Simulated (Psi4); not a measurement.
# doublet ICl+: levels of theory compared

Wanted: a comparison of 4 runs (UHF/3-21G, UHSE06/def2-TZVP, UTPSSh/def2-TZVP, UCCSD(T)/def2-TZVP) of doublet ICl+. 

The results are computed with Psi4 1.11.

1 further run of the same task is left out (set aside as unsound or not needed).

## (1) The system as given

ICl+ has 2 atoms, charge +1, and is taken as a doublet. SMILES of the parent species: `ClI`. The coordinates come from a PBE0-D4/def2-TZVP relaxation. That shape belongs to the parent species and isn't relaxed for this state.

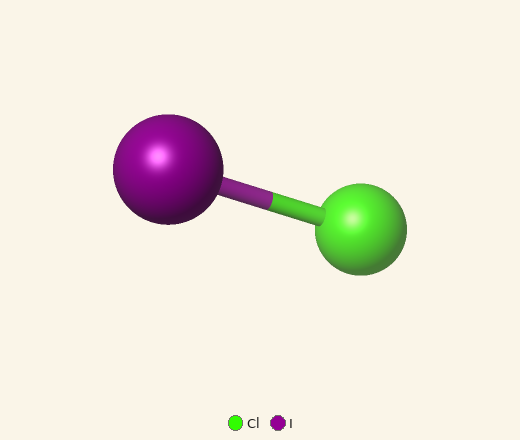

Viewed from a chosen angle; chlorine green, iodine purple.

## (2) Energy and forces at UHF/3-21G (run 1)

The input, job.inp:

```
memory 2.2 GB

molecule molecule1 {
  1 2
  Cl
  I 1 2.31168
  symmetry c1
  no_reorient
  no_com
}

set globals {
  basis         3-21G
  reference     uhf
  puream        true
  e_convergence 1e-09
  d_convergence 1e-08
  scf_type      pk
  maxiter       100
}

energy_value, wavefunction = gradient('hf', return_wfn=True)
print_variables()
```

Command:

```sh
psi4 -i job.inp -o job.out -n 1
```

job.out:

```text
[...]
  Running in c1 symmetry.
[...]
  Nuclear repulsion =  206.252018797441792
[...]
  Multiplicity = 2
[...]
  Nalpha       = 35
  Nbeta        = 34
[...]
    Number of basis functions: 44
[...]
   @UHF iter   1: -7344.18442181725732   -8.62790e-01   4.01283e-03 DIIS/ADIIS
[...]
   @UHF iter  15: -7344.21250316268925    0.00000e+00   2.59204e-09 DIIS
[...]
   @S^2 Observed:                7.772307352E-01
[...]
  @UHF Final Energy: -7344.21250316268925
   => Energetics <=
    Nuclear Repulsion Energy =            206.2520187974417922
    One-Electron Energy =              -10497.8766274820227409
    Two-Electron Energy =                2947.4121055218911351
    Total Energy =                      -7344.2125031626892451
  UHF NO Occupations:
  HONO-2 :   33  A 1.9996762
  HONO-1 :   34  A 1.9867193
[...]
 Multipole Moments:
 ------------------------------------------------------------------------------------
     Multipole            Electronic (a.u.)      Nuclear  (a.u.)        Total (a.u.)
 ------------------------------------------------------------------------------------
 L = 1.  Multiply by 2.5417464519 to convert [e a0] to [Debye]
 Dipole X            :         -0.0000000            0.0000000           -0.0000000
 Dipole Y            :         -0.0000000            0.0000000           -0.0000000
 Dipole Z            :          8.8648467           -8.2047095            0.6601373
 Magnitude           :                                                    0.6601373
[...]
  -Total Gradient:
     Atom            X                  Y                   Z
    ------   -----------------  -----------------  -----------------
       1       -0.000000000000     0.000000000000     0.051169030065
       2        0.000000000000    -0.000000000000    -0.051169030751
[...]
```

Wall time 3.3 s (1 thread of AMD EPYC 7R43 (Zen 3), shared host); peak memory 0.19 GiB.

## (3) A single-point energy at UHSE06/def2-TZVP (core potential) (run 2)

The input, calc.dat:

```
memory 2200 MB

molecule {
  1 2
  Cl
  I 1 R2

  R2 = 2.31168
  units angstrom
  symmetry c1
  no_reorient
  no_com
}

set basis def2-TZVP
set reference uks
set puream true
set e_convergence 1e-09
set d_convergence 1e-08
set scf_type pk
set dft_radial_points 99
set dft_spherical_points 590
set maxiter 100

energy('hse06')
```

Command:

```sh
psi4 calc.dat calc.out -n 1
```

calc.out:

```text
[...]
    !!!  WARNING: ECP capability is in beta. Please check occupations closely.  !!!
[...]
  Running in c1 symmetry.
[...]
  Nuclear repulsion =   97.288688112000841
[...]
  Multiplicity = 2
[...]
  Nalpha       = 21
  Nbeta        = 20
[...]
    Number of basis functions: 87
[...]
   @UKS iter   1:  -757.14545195880203   -1.66477e+00   9.06249e-03 ADIIS/DIIS
[...]
   @UKS iter  14:  -757.42152739585651    2.67733e-10   5.52173e-09 DIIS
[...]
   @S^2 Observed:                7.536469648E-01
[...]
  @UKS Final Energy:  -757.42152739585651
   => Energetics <=
    Nuclear Repulsion Energy =             97.2886881120008411
    One-Electron Energy =               -1335.0189008131683295
    Two-Electron Energy =                 518.8692495657720656
    DFT Exchange-Correlation Energy =     -38.5605642604609358
    Empirical Dispersion Energy =           0.0000000000000000
    VV10 Nonlocal Energy =                  0.0000000000000000
    Total Energy =                       -757.4215273958565149
[...]
 Multipole Moments:
 ------------------------------------------------------------------------------------
     Multipole            Electronic (a.u.)      Nuclear  (a.u.)        Total (a.u.)
 ------------------------------------------------------------------------------------
 L = 1.  Multiply by 2.5417464519 to convert [e a0] to [Debye]
 Dipole X            :         -0.0000003            0.0000000           -0.0000003
 Dipole Y            :          0.0000001            0.0000000            0.0000001
 Dipole Z            :         34.6849949          -34.6282319            0.0567630
 Magnitude           :                                                    0.0567630
[...]
```

Run time: 19 s. Hardware: 1 thread of AMD EPYC 7R43 (Zen 3), shared host; peak memory 0.58 GiB.

## (4) Energy and gradient at UTPSSh/def2-TZVP (core potential) (run 3)

The input, run.py:

```python
import numpy as np
from ase.calculators.psi4 import Psi4
from ase import Atoms

a = Atoms(['Cl', 'I'], positions=[
    [0.000000, 0.000000, -0.002580],
    [0.000000, 0.000000, 2.309100],
])
calc = Psi4(atoms=a, method='tpssh', basis='def2-TZVP', memory='2200MB', num_threads=1, charge=1, multiplicity=2, label='psi4-calc', reference='uks')
calc.psi4.set_options({'puream': True, 'e_convergence': 1e-09, 'd_convergence': 1e-08, 'scf_type': 'pk', 'dft_radial_points': 99, 'dft_spherical_points': 590, 'maxiter': 100})
a.calc = calc

forces = a.get_forces()
print(f'energy: {a.get_potential_energy():.6f} eV')
print('forces / eV A^-1')
print(np.round(forces, 5))
```

Command:

```sh
python run.py
```

psi4-calc.dat:

```text
[...]
    !!!  WARNING: ECP capability is in beta. Please check occupations closely.  !!!
[...]
  Running in c1 symmetry.
[...]
  Nuclear repulsion =   97.288688112000784
[...]
  Multiplicity = 2
[...]
  Nalpha       = 21
  Nbeta        = 20
[...]
    Number of basis functions: 87
[...]
   @UKS iter   1:  -757.15318165539577   -1.58564e+00   9.53867e-03 DIIS/ADIIS
[...]
   @UKS iter  13:  -757.47020751611990   -3.41061e-11   7.52813e-09 DIIS
[...]
   @S^2 Observed:                7.530684546E-01
[...]
  @UKS Final Energy:  -757.47020751611990
   => Energetics <=
    Nuclear Repulsion Energy =             97.2886881120007843
    One-Electron Energy =               -1335.0000224083289595
    Two-Electron Energy =                 525.4755701176151206
    DFT Exchange-Correlation Energy =     -45.2344433374067663
    Empirical Dispersion Energy =           0.0000000000000000
    VV10 Nonlocal Energy =                  0.0000000000000000
    Total Energy =                       -757.4702075161198991
[...]
  -Total Gradient:
     Atom            X                  Y                   Z
    ------   -----------------  -----------------  -----------------
       1        0.000000000017     0.000000000355    -0.023255392329
       2       -0.000000000016    -0.000000000355     0.023272236837
[...]
```

The script printed:

```text
energy: -20611.814219 eV
forces / eV A^-1
[[-0.      -0.       1.19584]
 [ 0.       0.      -1.19671]]
```

Wall time 28 s (1 thread of AMD EPYC 7R43 (Zen 3), shared host); peak memory 0.87 GiB.

## (5) A single-point energy at UCCSD(T)/def2-TZVP (core potential) (run 4)

The input, calc.inp:

```
memory 2.2 GB

molecule geom {
  1 2
  Cl     0.000000     0.000000    -0.002580
  I      0.000000     0.000000     2.309100
  symmetry c1
  no_reorient
  no_com
}

set {
  basis           def2-TZVP
  reference       uhf
  puream          true
  e_convergence   1e-09
  d_convergence   1e-08
  scf_type        pk
  num_frozen_docc 9
  maxiter         100
}

energy("ccsd(t)")
```

Command:

```sh
psi4 -n 1 calc.inp calc.out
```

calc.out:

```text
[...]
    !!!  WARNING: ECP capability is in beta. Please check occupations closely.  !!!
[...]
  Running in c1 symmetry.
[...]
  Nuclear repulsion =   97.288688112000813
[...]
  Multiplicity = 2
[...]
  Nalpha       = 21
  Nbeta        = 20
[...]
    Number of basis functions: 87
[...]
   @UHF iter   1:  -755.76525124828311   -2.58010e+00   4.21724e-03 ADIIS/DIIS
[...]
   @UHF iter  17:  -755.81267354075339   -3.63798e-12   6.12819e-09 DIIS
[...]
   @S^2 Observed:                7.664606017E-01
[...]
  @UHF Final Energy:  -755.81267354075339
   => Energetics <=
    Nuclear Repulsion Energy =             97.2886881120008127
    One-Electron Energy =               -1334.4977394709812870
    Two-Electron Energy =                 481.3963778182271653
    Total Energy =                       -755.8126735407533943
  UHF NO Occupations:
  HONO-2 :   19  A 1.9970653
  HONO-1 :   20  A 1.9966323
[...]
 Multipole Moments:
 ------------------------------------------------------------------------------------
     Multipole            Electronic (a.u.)      Nuclear  (a.u.)        Total (a.u.)
 ------------------------------------------------------------------------------------
 L = 1.  Multiply by 2.5417464519 to convert [e a0] to [Debye]
 Dipole X            :          0.0000000            0.0000000            0.0000000
 Dipole Y            :          0.0000000            0.0000000            0.0000000
 Dipole Z            :       -105.2038715          109.0062815            3.8024100
 Magnitude           :                                                    3.8024100
[...]
      * MP2 total energy                      = -756.464012483781858
[...]
      * CCSD total energy                     = -756.459633264069566
[...]
      * CCSD(T) total energy                     = -756.479471337480959
[...]
```

It took 2.3 min on 1 thread of AMD EPYC 7R43 (Zen 3), shared host; peak memory 0.57 GiB.

## (6) The series

```
run                                level      task  core potential   energy (Eh)  HOMO energy (eV)  LUMO energy (eV)   ⟨S²⟩  wall time
  1                            UHF/3-21G  gradient            none  -7344.212503            -17.65             -9.26  0.777      3.3 s
  2    UHSE06/def2-TZVP (core potential)    energy            def2   -757.421527            -14.28            -13.00  0.754       19 s
  3    UTPSSh/def2-TZVP (core potential)  gradient            def2   -757.470208            -14.04            -13.06  0.753       28 s
  4  UCCSD(T)/def2-TZVP (core potential)    energy            def2   -756.479471            -17.53             -8.69  0.766    2.3 min
```

## (7) Outcome

```
                                                         quantity          value
                                              run 4: total energy  -756.47947 Eh
run 4: HOMO energy (Hartree–Fock orbitals) (highest over α and β)      -17.53 eV
 run 4: LUMO energy (Hartree–Fock orbitals) (lowest over α and β)       -8.69 eV
               run 4: correlation energy (9 core orbitals frozen)     -666.8 mEh
                                            run 4: (T) correction     -19.84 mEh
                         run 4: ⟨S²⟩ of the reference determinant          0.766
                                             run 4: T1 diagnostic          0.037
```

What this shows: Totals of different functionals can't be ranked against each other. Some runs of one species differ in core potentials or relativity; totals across that change don't compare. In run 1 relativity is left out where basis or elements ask for it. All runs together took 3.1 min, the longest 2.3 min.
